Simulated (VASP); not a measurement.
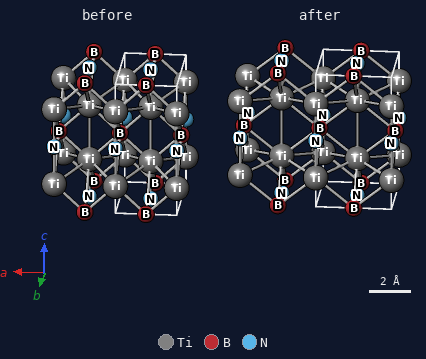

The structure of a crystal of Ti$_{2}$BN (a generated structure, set up in Immm) before (left) and after (right) a relaxation, at one scale.

A ball-and-stick model of the conventional cell (2 times the calculation's cell), repeated 2 × 1 × 1 with one cell outlined, seen from a free direction. Lengths and directions refer to the drawn axes.

The run lets cell and atoms move.

Method: Kohn-Sham DFT of a periodic cell, PBE, VASP PAW PBE potentials, recommended (VASP).

Input file:
```
PREC = Normal ; ENCUT = 520
EDIFF = 1E-4 ; ISMEAR = 0
SIGMA = 0.15 ; LREAL = F
LASPH = T ; NELM = 60
ALGO = Fast ; ISIF = 3
LWAVE = F ; LCHARG = F
GGA = PE ; IBRION = 2
NSW = 24 ; EDIFFG = -0.08
```

Command:
```bash
cat potpaw_PBE.64/Ti_sv/POTCAR potpaw_PBE.64/B/POTCAR potpaw_PBE.64/N/POTCAR > POTCAR
mpirun -np 1 vasp_std > vasp.out
```

> Summarise the run.

The relaxation stopped without meeting its thresholds, so the last structure isn't shown to be converged. The largest moves relative to the cell, 0.068 Å, are those of Ti atoms. N and B stay in place. Cell: a 3.027 → 3.741 Å (+23.6 %), b 4.610 → 3.726 Å (−19.2 %), c 6.725 → 6.887 Å (+2.4 %). Volume +2.3 %. Near-neighbour distances that change, for instance: Ti–Ti 3.027 → 3.741 Å, B–N 2.305 → 1.863 Å, B–Ti 3.019 → 2.681 Å, B–Ti 2.071 → 2.407 Å. The space group stays Immm (No. 71). After 23 geometry steps the energy has fallen by 1.289 eV per cell of the calculation. Largest force component: 3.1 eV/Å at the start, 0.23 eV/Å at the end. The pressure goes from 22.90 to 1.34 GPa.

Run time: the PBE cell relaxation behind this (4 atoms in its input) lasted 11 min of wall time on one MPI rank of Intel Xeon Platinum 8559C (Emerald Rapids). The host was shared with other jobs.
